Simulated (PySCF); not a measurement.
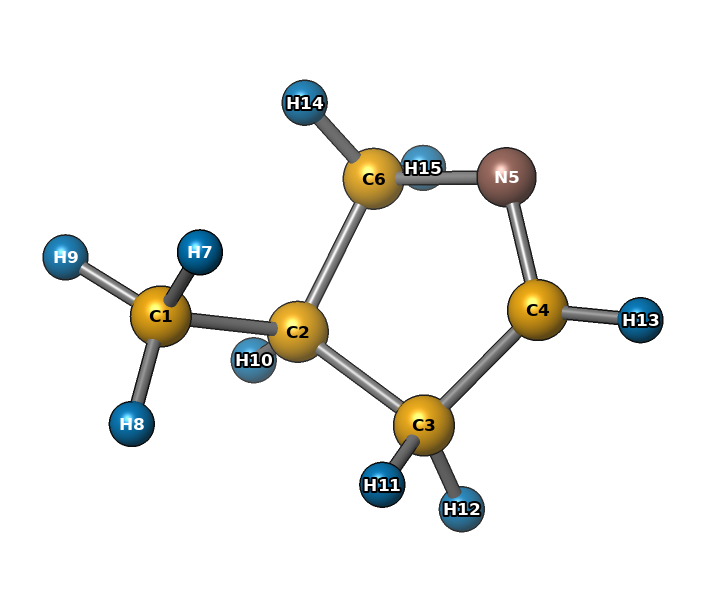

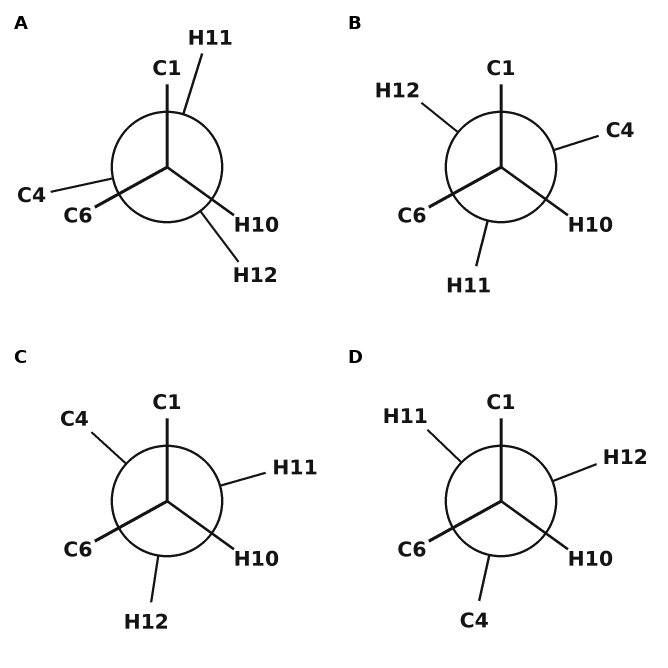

Distant atoms are faded towards the background colour. Bonds that would overlap in a projection are set slightly apart. Geometry: a frame of a GFN2-xTB molecular-dynamics simulation, not a minimum.

> Which Newman projection shows the view along C2–C3, with C2 in front?

A. The torsion angle C1–C2–C3–C4 is −108°, anticlinal.

Timing: the PBE0/pcSseg-1 NMR shielding run behind this (15 atoms in its input) took 33 s of wall time on one thread (processor not recorded).
